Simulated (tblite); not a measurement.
**C₅H₁₅NSi₂: geometry relaxation (part 1 of 4)**

System: C₅H₁₅NSi₂.
Method: GFN2-xTB geometry optimisation, gas phase (tblite 0.8.0).

It belongs to a series of runs on one base structure; here: H on Si replaced by isopropenyl.

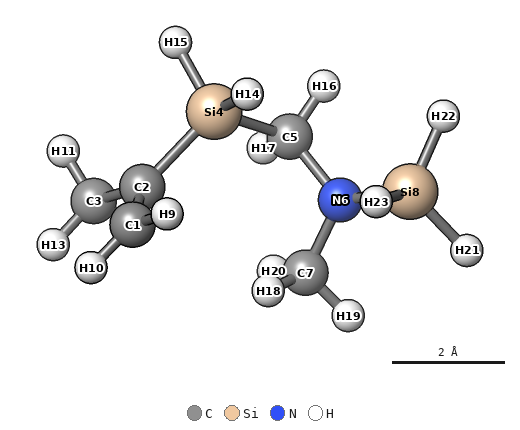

**Figure 1.** The input geometry (ball-and-stick view, seen at a tilt; atoms are numbered from 1 in the order of the input). Bond lengths as drawn: C–C 1.34 to 1.52 Å, C–H 1.07 to 1.10 Å, C–N 1.47 to 1.50 Å, C–Si 1.87 to 1.90 Å, H–Si 1.48 to 1.49 Å and N–Si 1.72 Å.

### Input
```
{"job": {"kind": "relax", "xc": "GFN2-xTB", "basis": "xTB"}, "charge": 0, "multiplicity": 1}
C      1.977700     1.642900    -0.665300
C      1.817000     0.557400     0.095600
C      2.702100    -0.666200    -0.054600
Si     0.528400     0.455500     1.452400
C     -0.805400    -0.844700     1.102800
N     -1.710900    -0.579300    -0.058900
C     -1.079500    -0.961800    -1.330400
Si    -2.975500     0.585100    -0.006200
H      1.349500     2.525300    -0.546500
H      2.722600     1.691000    -1.437600
H      3.245100    -0.876600     0.860800
H      2.091500    -1.546200    -0.316500
H      3.425600    -0.524000    -0.846500
H     -0.080200     1.788400     1.657000
H      1.221100     0.091700     2.724400
H     -1.416000    -0.943900     2.015800
H     -0.320000    -1.818100     0.981200
H     -0.422400    -0.185200    -1.711800
H     -1.840000    -1.163100    -2.086800
H     -0.495400    -1.889000    -1.227200
H     -3.981700     0.216900    -1.036800
H     -3.572900     0.556800     1.349000
H     -2.385400     1.914000    -0.290100
```

The first line tells a small driver script what to run in tblite; the rest is the geometry in Å.

Machine: 1 CPU thread, shared host.

Launched with:
```bash
OMP_NUM_THREADS=1 python <driver script> task.json out
```

### Output
```
step      E/eV     max force
  0    -672.37133    1.593
  1    -672.43641    0.572
  2    -672.46224    0.502
  3    -672.48704    0.452
  4    -672.50077    0.301
  5    -672.50778    0.172
  6    -672.51161    0.158
  7    -672.51563    0.172
  8    -672.51955    0.143
  9    -672.52300    0.117
 10    -672.52603    0.135
 11    -672.52877    0.147
 12    -672.53113    0.116
 13    -672.53302    0.108
 14    -672.53442    0.089
 15    -672.53554    0.092
 16    -672.53642    0.080
 17    -672.53710    0.064
 18    -672.53772    0.068
 19    -672.53848    0.092
 20    -672.53953    0.099
 21    -672.54084    0.102
 22    -672.54221    0.108
 23    -672.54356    0.100
 24    -672.54503    0.114
 25    -672.54666    0.090
 26    -672.54832    0.093
 27    -672.54981    0.080
 28    -672.55113    0.088
 29    -672.55249    0.091
 30    -672.55393    0.079
 31    -672.55524    0.088
 32    -672.55623    0.064
 33    -672.55686    0.050
 34    -672.55726    0.048
 35    -672.55764    0.051
 36    -672.55804    0.052
 37    -672.55839    0.051
 38    -672.55866    0.042
 39    -672.55889    0.031
 40    -672.55913    0.039
 41    -672.55932    0.041
 42    -672.55955    0.036
 43    -672.55967    0.023
 44    -672.55976    0.023
 45    -672.55985    0.024
 46    -672.55996    0.029
 47    -672.56007    0.022
 48    -672.56016    0.017
 49    -672.56024    0.021
 50    -672.56031    0.026
 51    -672.56038    0.022
 52    -672.56043    0.016
 53    -672.56047    0.015
 54    -672.56051    0.017
 55    -672.56056    0.021
 56    -672.56062    0.021
 57    -672.56069    0.018
 58    -672.56074    0.019
 59    -672.56081    0.021
 60    -672.56088    0.024
 61    -672.56094    0.022
 62    -672.56099    0.017
 63    -672.56104    0.015
 64    -672.56110    0.018
 65    -672.56119    0.030
 66    -672.56130    0.039
 67    -672.56141    0.035
 68    -672.56150    0.020
 69    -672.56159    0.021
 70    -672.56168    0.025
 71    -672.56176    0.034
 72    -672.56183    0.032
 73    -672.56190    0.023
 74    -672.56198    0.025
 75    -672.56205    0.023
 76    -672.56212    0.024
 77    -672.56217    0.015
 78    -672.56222    0.016
 79    -672.56227    0.018
 80    -672.56235    0.025
 81    -672.56241    0.021
 82    -672.56245    0.013
 83    -672.56248    0.011
 84    -672.56251    0.013
 85    -672.56254    0.015
 86    -672.56257    0.012
 87    -672.56259    0.013
 88    -672.56261    0.012
 89    -672.56264    0.016
 90    -672.56267    0.015
 91    -672.56269    0.011
 92    -672.56271    0.010
 93    -672.56274    0.011
 94    -672.56276    0.014
 95    -672.56279    0.012
 96    -672.56282    0.008
```

### Trajectory as extended XYZ (Å, eV, eV/Å), 35 of the 97 frames kept, from step=0 to step=96
```
23
Properties=species:S:1:pos:R:3:forces:R:3 step=0 energy=-672.37133
C     1.9777    1.6429   -0.6653   -0.3330  -0.2660   0.3920
C     1.8170    0.5574    0.0956    0.4480   0.0210  -0.3140
C     2.7021   -0.6662   -0.0546   -0.4960   0.1230  -0.3610
Si    0.5284    0.4555    1.4524    0.1080   0.6250   0.6400
C    -0.8054   -0.8447    1.1028   -0.9620   0.0810  -0.3680
N    -1.7109   -0.5793   -0.0589    1.1950  -1.0150   0.2840
C    -1.0795   -0.9618   -1.3304   -0.4430  -0.1160   0.4750
Si   -2.9755    0.5851   -0.0062    0.0480  -0.0110   0.0050
H     1.3495    2.5253   -0.5465    0.2270  -0.3660  -0.0330
H     2.7226    1.6910   -1.4376    0.1460   0.0470  -0.1370
H     3.2451   -0.8766    0.8608   -0.1100   0.0050   0.1380
H     2.0915   -1.5462   -0.3165    0.2020   0.3170   0.2080
H     3.4256   -0.5240   -0.8465    0.1610   0.0580  -0.1950
H    -0.0802    1.7884    1.6570    0.0330  -0.2080  -0.0740
H     1.2211    0.0917    2.7244   -0.1740  -0.0310  -0.2900
H    -1.4160   -0.9439    2.0158   -0.0300   0.1210  -0.3980
H    -0.3200   -1.8181    0.9812   -0.1810  -0.0410  -0.2260
H    -0.4224   -0.1852   -1.7118    0.1940   0.1730  -0.0140
H    -1.8400   -1.1631   -2.0868   -0.1080   0.1580   0.1360
H    -0.4954   -1.8890   -1.2272   -0.1640   0.2670   0.1880
H    -3.9817    0.2169   -1.0368    0.3210   0.0730   0.2320
H    -3.5729    0.5568    1.3490    0.1990  -0.0330  -0.3040
H    -2.3854    1.9140   -0.2901   -0.2790   0.0180   0.0150
23
Properties=species:S:1:pos:R:3:forces:R:3 step=3 energy=-672.48704
C     1.9759    1.6302   -0.6616    0.0810   0.1210  -0.1560
C     1.8273    0.5542    0.0956   -0.0990  -0.0980   0.2010
C     2.6960   -0.6574   -0.0691    0.1520   0.0110   0.0460
Si    0.5340    0.4799    1.4763   -0.0730  -0.1870  -0.2770
C    -0.8260   -0.8421    1.0902    0.3980   0.0810   0.1990
N    -1.6880   -0.6158   -0.0473   -0.3160   0.0250  -0.1200
C    -1.0882   -0.9614   -1.3142    0.0780   0.0690  -0.1430
Si   -2.9497    0.5668   -0.0069    0.1660  -0.0130  -0.0060
H     1.3588    2.5071   -0.5457    0.0030  -0.0630   0.0370
H     2.7240    1.6934   -1.4394    0.0070  -0.0340  -0.0200
H     3.2303   -0.8729    0.8594   -0.0850   0.0560  -0.0480
H     2.0966   -1.5332   -0.3061   -0.0720  -0.0200  -0.0160
H     3.4325   -0.5208   -0.8575    0.0110   0.0360  -0.0690
H    -0.0823    1.7841    1.6535   -0.1170   0.1940   0.0060
H     1.2120    0.0874    2.7114    0.0280  -0.1090   0.1250
H    -1.4291   -0.9358    1.9943   -0.2180   0.0660  -0.0690
H    -0.3346   -1.8156    0.9677   -0.0470  -0.0240  -0.0580
H    -0.4173   -0.1824   -1.7072   -0.0410  -0.0280   0.1320
H    -1.8506   -1.1507   -2.0735   -0.0810   0.1300   0.1780
H    -0.5036   -1.8766   -1.2147    0.0340  -0.0800   0.0750
H    -3.9587    0.2205   -1.0220    0.2020  -0.0370   0.0550
H    -3.5585    0.5536    1.3297    0.1450  -0.0660  -0.0840
H    -2.4055    1.9146   -0.2890   -0.1580  -0.0300   0.0110
23
Properties=species:S:1:pos:R:3:forces:R:3 step=6 energy=-672.51161
C     1.9800    1.6258   -0.6653   -0.0010   0.0420  -0.0050
C     1.8286    0.5534    0.1004    0.0380   0.0010  -0.0730
C     2.7013   -0.6545   -0.0731   -0.0400  -0.0260   0.0050
Si    0.5304    0.4797    1.4698   -0.0050   0.0380   0.0250
C    -0.8153   -0.8379    1.0941   -0.1340  -0.0700  -0.0450
N    -1.6929   -0.6299   -0.0468    0.0790   0.0490   0.0230
C    -1.0859   -0.9600   -1.3140   -0.0040  -0.0450   0.0570
Si   -2.9310    0.5630   -0.0076   -0.0350   0.0750   0.0050
H     1.3609    2.4979   -0.5425   -0.0210   0.0280   0.0030
H     2.7263    1.6908   -1.4427    0.0240  -0.0470  -0.0270
H     3.2213   -0.8678    0.8581    0.0700   0.0070   0.0370
H     2.0941   -1.5288   -0.3042   -0.0100   0.0010  -0.0500
H     3.4349   -0.5165   -0.8660   -0.0320   0.0150   0.0180
H    -0.0911    1.7944    1.6517   -0.0140  -0.0150  -0.0270
H     1.2088    0.0773    2.7139   -0.0520  -0.0420  -0.0210
H    -1.4491   -0.9267    1.9801   -0.0200   0.0440  -0.0170
H    -0.3424   -1.8173    0.9597    0.0350  -0.0340   0.0590
H    -0.4165   -0.1807   -1.6952    0.0290   0.0410   0.0660
H    -1.8625   -1.1356   -2.0569   -0.0360   0.0560   0.0170
H    -0.5047   -1.8777   -1.2056    0.0090  -0.0610  -0.0390
H    -3.9339    0.2173   -1.0142    0.0720  -0.0890  -0.0810
H    -3.5408    0.5461    1.3182    0.0800  -0.0680   0.0860
H    -2.4253    1.9148   -0.2882   -0.0340   0.1000  -0.0160
23
Properties=species:S:1:pos:R:3:forces:R:3 step=8 energy=-672.51955
C     1.9823    1.6278   -0.6676    0.0050   0.0070  -0.0170
C     1.8310    0.5543    0.0965   -0.0440  -0.0160   0.0230
C     2.7015   -0.6562   -0.0729   -0.0220   0.0250   0.0010
Si    0.5271    0.4794    1.4650    0.0470   0.0690   0.1110
C    -0.8179   -0.8414    1.0941   -0.0810  -0.0160  -0.0300
N    -1.6914   -0.6289   -0.0460    0.0290   0.0520   0.0060
C    -1.0837   -0.9630   -1.3113   -0.0260   0.0340   0.0500
Si   -2.9274    0.5700   -0.0073    0.0310  -0.0760   0.0050
H     1.3590    2.4978   -0.5408    0.0320   0.0060  -0.0340
H     2.7294    1.6851   -1.4467   -0.0190   0.0030   0.0050
H     3.2245   -0.8649    0.8605    0.0130  -0.0070  -0.0460
H     2.0913   -1.5281   -0.3089    0.0290   0.0130  -0.0090
H     3.4326   -0.5132   -0.8677   -0.0150  -0.0170   0.0300
H    -0.0969    1.7991    1.6487    0.0320  -0.1090  -0.0400
H     1.2034    0.0685    2.7151   -0.0920   0.0040  -0.1090
H    -1.4603   -0.9190    1.9739    0.0220  -0.0020   0.0330
H    -0.3418   -1.8217    0.9625   -0.0280   0.0110   0.0790
H    -0.4141   -0.1770   -1.6831    0.0250  -0.0430   0.0320
H    -1.8705   -1.1239   -2.0479    0.0490   0.0170  -0.0140
H    -0.5039   -1.8850   -1.2059   -0.0630   0.0270  -0.0600
H    -3.9166    0.2069   -1.0193    0.0310  -0.0710  -0.0870
H    -3.5256    0.5362    1.3221    0.0520  -0.0450   0.0910
H    -2.4367    1.9240   -0.2893   -0.0080   0.1310  -0.0170
23
Properties=species:S:1:pos:R:3:forces:R:3 step=11 energy=-672.52877
C     1.9844    1.6287   -0.6705   -0.0260  -0.0430   0.0160
C     1.8282    0.5556    0.0949   -0.0230   0.0100   0.0380
C     2.6990   -0.6548   -0.0726    0.0010   0.0270  -0.0160
Si    0.5256    0.4818    1.4662   -0.0360  -0.0760  -0.0740
C    -0.8242   -0.8435    1.0954    0.0890   0.0780   0.0870
N    -1.6873   -0.6228   -0.0441   -0.0350  -0.0130   0.0240
C    -1.0833   -0.9619   -1.3051    0.0040   0.0490  -0.0350
Si   -2.9219    0.5741   -0.0068   -0.0160   0.0220  -0.0040
H     1.3614    2.4990   -0.5438    0.0450   0.0110  -0.0500
H     2.7308    1.6789   -1.4512   -0.0310   0.0210   0.0190
H     3.2293   -0.8626    0.8574   -0.0360  -0.0170  -0.0430
H     2.0913   -1.5261   -0.3151    0.0170  -0.0030   0.0310
H     3.4288   -0.5110   -0.8668    0.0180   0.0020  -0.0140
H    -0.1013    1.7941    1.6404   -0.0070  -0.0040  -0.0140
H     1.1874    0.0573    2.7070    0.0030  -0.0150   0.0380
H    -1.4714   -0.9104    1.9718    0.0310  -0.0190   0.0630
H    -0.3460   -1.8252    0.9759   -0.0710   0.0340   0.0430
H    -0.4071   -0.1780   -1.6653    0.0630  -0.0330  -0.0350
H    -1.8735   -1.1073   -2.0399    0.0520   0.0130  -0.0670
H    -0.5117   -1.8906   -1.2133   -0.0740   0.0280  -0.0100
H    -3.8904    0.1857   -1.0353    0.0430  -0.0130  -0.0040
H    -3.4995    0.5186    1.3364    0.0460  -0.0070  -0.0210
H    -2.4534    1.9474   -0.2916   -0.0560  -0.0530   0.0280
23
Properties=species:S:1:pos:R:3:forces:R:3 step=14 energy=-672.53442
C     1.9823    1.6257   -0.6711   -0.0110   0.0270  -0.0110
C     1.8248    0.5560    0.0973    0.0360  -0.0130  -0.0440
C     2.6972   -0.6513   -0.0752    0.0170  -0.0350  -0.0180
Si    0.5226    0.4776    1.4628    0.0160   0.0110   0.0200
C    -0.8240   -0.8380    1.1036   -0.0770  -0.0400  -0.0200
N    -1.6869   -0.6200   -0.0400    0.0080   0.0050  -0.0160
C    -1.0833   -0.9553   -1.3035    0.0150  -0.0060  -0.0020
Si   -2.9204    0.5768   -0.0067   -0.0160  -0.0060   0.0030
H     1.3682    2.5017   -0.5521   -0.0220   0.0310  -0.0060
H     2.7278    1.6774   -1.4512    0.0110  -0.0190  -0.0010
H     3.2282   -0.8636    0.8510    0.0000  -0.0060   0.0330
H     2.0935   -1.5251   -0.3150   -0.0200  -0.0170   0.0020
H     3.4286   -0.5092   -0.8680    0.0030   0.0250  -0.0300
H    -0.1041    1.7886    1.6331   -0.0180   0.0310  -0.0050
H     1.1774    0.0495    2.7052    0.0260  -0.0080   0.0540
H    -1.4723   -0.9071    1.9796    0.0190   0.0330   0.0470
H    -0.3571   -1.8234    0.9902   -0.0040  -0.0220   0.0060
H    -0.3939   -0.1824   -1.6597    0.0480   0.0120  -0.0200
H    -1.8680   -1.0950   -2.0450    0.0110   0.0630  -0.0410
H    -0.5261   -1.8908   -1.2191   -0.0090  -0.0410   0.0310
H    -3.8702    0.1713   -1.0460    0.0110   0.0110   0.0180
H    -3.4788    0.5076    1.3432   -0.0010   0.0140  -0.0260
H    -2.4702    1.9559   -0.2895   -0.0450  -0.0500   0.0260
23
Properties=species:S:1:pos:R:3:forces:R:3 step=17 energy=-672.53710
C     1.9805    1.6266   -0.6729    0.0130   0.0010  -0.0080
C     1.8259    0.5553    0.0946   -0.0240   0.0050   0.0080
C     2.6987   -0.6529   -0.0783   -0.0070   0.0090   0.0050
Si    0.5228    0.4759    1.4629    0.0200   0.0140   0.0360
C    -0.8296   -0.8387    1.1066    0.0250  -0.0020  -0.0060
N    -1.6866   -0.6182   -0.0404    0.0200  -0.0030  -0.0170
C    -1.0806   -0.9524   -1.3038    0.0240  -0.0090  -0.0040
Si   -2.9208    0.5762   -0.0064    0.0000  -0.0480   0.0020
H     1.3691    2.5061   -0.5570   -0.0120  -0.0160   0.0080
H     2.7277    1.6745   -1.4518    0.0090  -0.0030  -0.0140
H     3.2272   -0.8647    0.8507    0.0040   0.0040  -0.0120
H     2.0925   -1.5266   -0.3149    0.0060   0.0020  -0.0170
H     3.4288   -0.5057   -0.8724   -0.0090  -0.0140   0.0010
H    -0.1076    1.7894    1.6285    0.0140  -0.0210  -0.0040
H     1.1752    0.0447    2.7105   -0.0010   0.0220  -0.0130
H    -1.4717   -0.9009    1.9886   -0.0110   0.0300  -0.0180
H    -0.3641   -1.8254    0.9980   -0.0120  -0.0240  -0.0040
H    -0.3814   -0.1845   -1.6580    0.0170  -0.0300   0.0300
H    -1.8632   -1.0797   -2.0517    0.0310   0.0560   0.0040
H    -0.5351   -1.8956   -1.2181   -0.0070  -0.0120   0.0070
H    -3.8587    0.1650   -1.0496   -0.0470   0.0010  -0.0150
H    -3.4687    0.5034    1.3440   -0.0450   0.0090   0.0260
H    -2.4848    1.9551   -0.2851   -0.0080   0.0300   0.0060
```

Cost: the GFN2-xTB geometry optimisation behind this (23 atoms in its input) took 2.6 s of wall time on one thread of Intel Xeon at 2.5 GHz, with a peak memory of 0.18 GiB. The machine was shared, so the time is rough.
